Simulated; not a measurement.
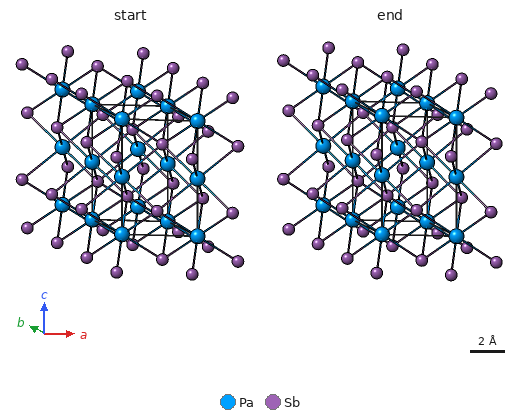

The structure of a crystal of PaSb (built on the NiAs type) (coarse preliminary run) before (left) and after (right) a relaxation, at one scale.

The picture is a ball-and-stick view of the cell of the calculation, repeated 1 × 2 × 1 with one cell outlined, seen slightly off an axis.

Case: volume 32.535 Å^3/atom.

Theory: DFT PBEsol, scalar-relativistic, plane waves, PAW. (plane-wave cutoff 420 eV; k-point mesh 4 × 4 × 4; occupations gaussian; smearing width 0.05 eV; collinear spin; cell relaxed at fixed volume; force threshold 0.04 eV/Å; at most 40 steps)

Summarise the run.

Answer. Over 2 accepted moves (3 points after the start) the energy falls by 2.6 meV per atom. All forces vanish by symmetry, so only the cell relaxes. The pressure goes from −7.24 to −7.61 GPa. The SCF was repeated once at an unchanged geometry on a basis and grid sized afresh for the cell, which shifted the energy by less than 0.05 meV per atom at most. The atoms keep their places relative to the cell (all moves are under 0.005 Å). The drawn cell changes at constant volume: a = b 4.594 → 4.529 Å (−1.4 %), c 7.119 → 7.325 Å (+2.9 %). Near-neighbour distances that change, for instance: Pa–Pa 3.560 → 3.663 Å. Among the angles between lasting bonds that change: Pa–Sb–Pa 67.7° → 70.0°. The space group stays P6_3/mmc (No. 194). The run took of the order of 70 core-seconds on a shared host.
